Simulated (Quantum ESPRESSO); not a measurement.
# The band structure of WTeS

A single layer of WTeS with a hexagonal cell, 3.4 Å from its lowest to its highest nuclei, with a = 3.368 Å in the plane. The plot shows bands calculated in Quantum ESPRESSO with the PBE functional (a plane-wave cutoff of 1197 eV). Dots are the computed points. Zero is the top of the valence band.

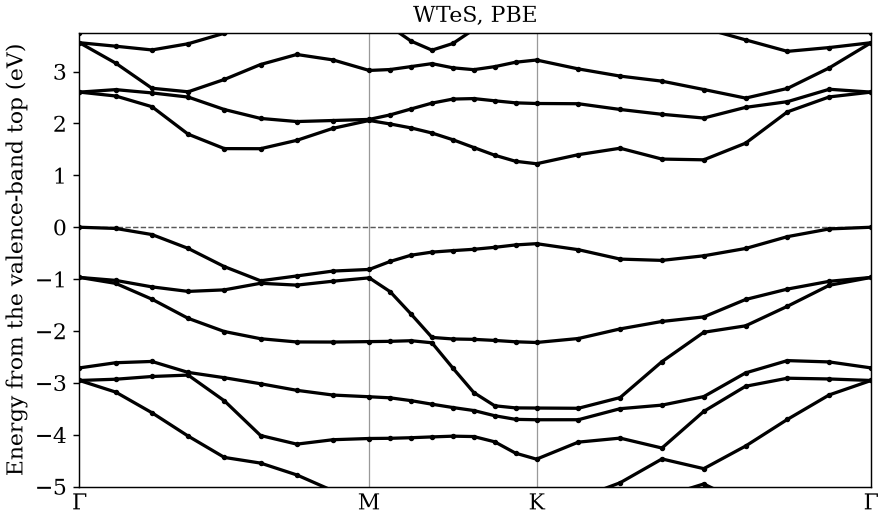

On the lines shown, the highest filled state is at Γ, the lowest empty one at K. That makes an indirect gap of 1.22 eV. Vertical transitions start at 1.54 eV, at K. Gaps from PBE tend to fall short of measured ones, often by a third or more. Spin–orbit coupling is left out.

```
point  highest filled (eV)  lowest empty (eV)  difference (eV)
    Γ                 0.00               2.61             2.61
    M                −0.81               2.06             2.87
    K                −0.32               1.22             1.54
```

Wall times in the study that this comes from, which may hold more runs than are used here (Quantum ESPRESSO's pw.x, PBE, TeWS, 3 atoms, cutoff 88 Ry), all on 4 MPI ranks of Arm Neoverse V2, shared host:

| run | k-mesh | wall time |
| --- | --- | --- |
| SCF | 12×12×1 | 41 s |
| bands at fixed density | – | 13 s |

Each time is that of one step. Some steps read the files of earlier runs, which need not all be listed here.

[This study's Quantum ESPRESSO runs used version 7.5.]
